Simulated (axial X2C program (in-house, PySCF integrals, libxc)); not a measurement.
## RaB⁻: relativistic diatomic calculation

- system: RaB⁻, single determinant with Ω = 1.
- method: PBE0, two-component X2C with atomic mean-field Coulomb and Gaunt terms, Ra dyall-acv3z, B dyall-av3z (cores contracted) (axial X2C program (in-house, PySCF integrals, libxc))

**Input file**
```
{"zs": [88, 5], "q": -1, "bas": ["dyall-acv3z", "dyall-av3z"], "levels": ["PBE0", "HF", "PBEsol"], "cc": true, "r0": 2.86, "thr": -2.0, "nmax": 90, "npts": 10, "nst": 2, "ntry": 6}
```

The line is the task of a batch: nuclear charges, charge, bases, the levels to run, a first guess of the distance and further settings. This report covers PBE0 with spin-orbit coupling. The log is that of the reference distance 2.783 Å, started from orbitals converged before.

The run was one of a batch that the task file lists, launched with:
```bash
python <driver script> task.json out
```

**Log**
```
two-component X2C + atomic mean field  PBE0
basis functions 253  fitting functions 1322  grid points 5085
iter        total energy     max residual
   1     -25024.036854141     6.06e-06
   2     -25024.036854148     6.69e-06
   3     -25024.036854151     3.91e-06
   4     -25024.036854153     3.24e-06
   5     -25024.036854157     1.47e-06
   6     -25024.036854158     7.29e-07
converged
one-electron -34196.70944897  Coulomb 9566.94461488  exact exchange -111.24014047  xc functional -340.67454411  nuclear repulsion 83.66438117  atomic mean-field constant -26.02171666
```

**The points of the curve**

| R (Å) | E (hartree) | dipole (D; origin at the first atom, positive when the second is positive) | highest filled (eV) | lowest empty (eV) |
| --- | --- | --- | --- | --- |
| 2.616 | −25024.034746 | −2.71 | 0.15 | 1.30 |
| 2.700 | −25024.036407 | −3.23 | 0.10 | 1.31 |
| 2.783 | −25024.036854 | −3.73 | 0.05 | 1.31 |
| 2.880 | −25024.036228 | −4.28 | −0.01 | 1.31 |
| 2.978 | −25024.034723 | −4.82 | −0.07 | 1.32 |

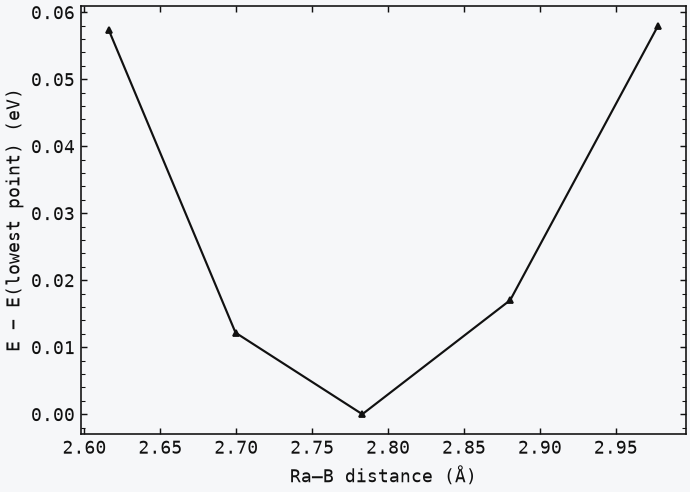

*Energy at 5 bond lengths, for one set of occupations held fixed; the line joins the points.*

A polynomial of degree 3 through 5 points gives rₑ = 2.778 Å, ωₑ = 306.3 cm⁻¹ and Bₑ = 0.2081 cm⁻¹. The minimum lies 1.59 eV below Ra + B⁻, each computed as one determinant at the same level.

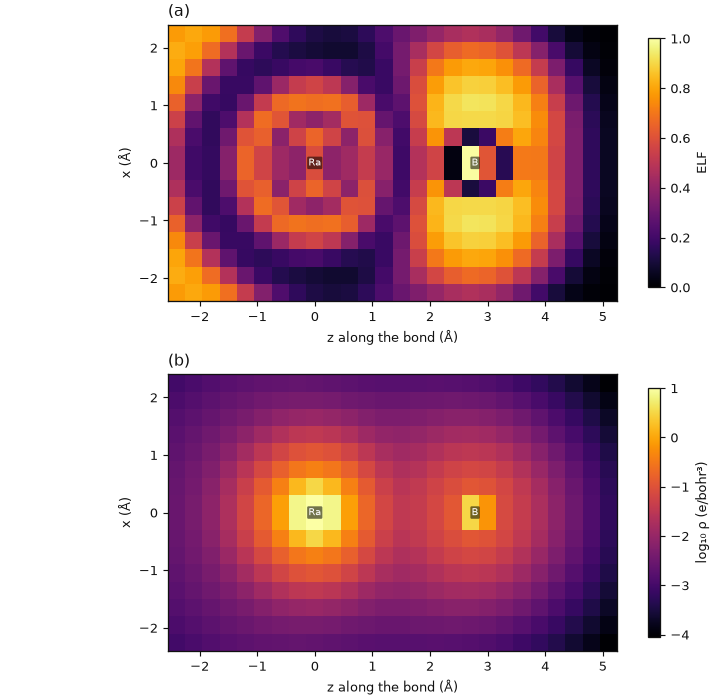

*(a) electron localisation function; (b) electron density on a logarithmic scale, in a plane that holds the axis, at 2.78 Å, on points 0.3 Å apart (one half computed, the other mirrored); the structure near the nuclei is finer than these points.*

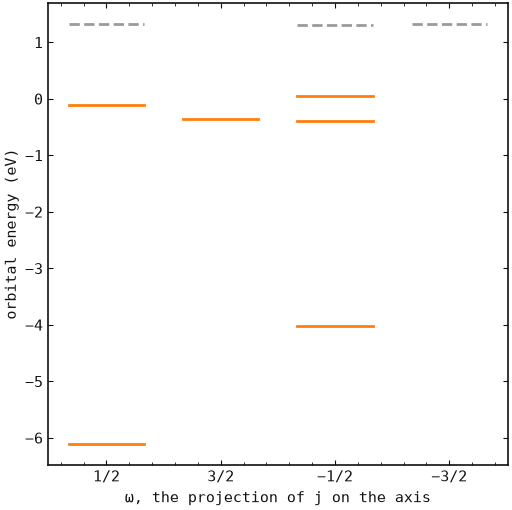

*Orbital energies near the frontier at 2.78 Å, filled (solid) and empty (dashed).*

The highest filled spinor (−1/2; 60 % Ra s, 18 % Ra p) lies at 0.05 eV, the lowest empty one (−1/2; 95 % Ra p, 4 % Ra s) at 1.31 eV. A filled level above zero is held only by the finite basis .

**Results in brief**

```
                 quantity                                                                 value
                  outcome                             converged; a filled level lies above zero
           bond length rₑ                                                               2.778 Å
                       ωₑ                                                            306.3 cm⁻¹
    energy at the minimum                                                  −25024.03685 hartree
depth below the fragments                                                               1.59 eV
                 hardware  1 thread of Arm Neoverse V2, 24 GiB of memory available, shared host
                wall time                                                                  10 s
```

**Notes**

The highest filled level (PBE0, up to 0.15 eV) lies above zero. That is common for anions, where the functional's self-interaction leaves the outer electrons unbound; only the finite basis holds them, so such levels depend on it. To bear in mind: 5 of the 10 points asked for were kept.
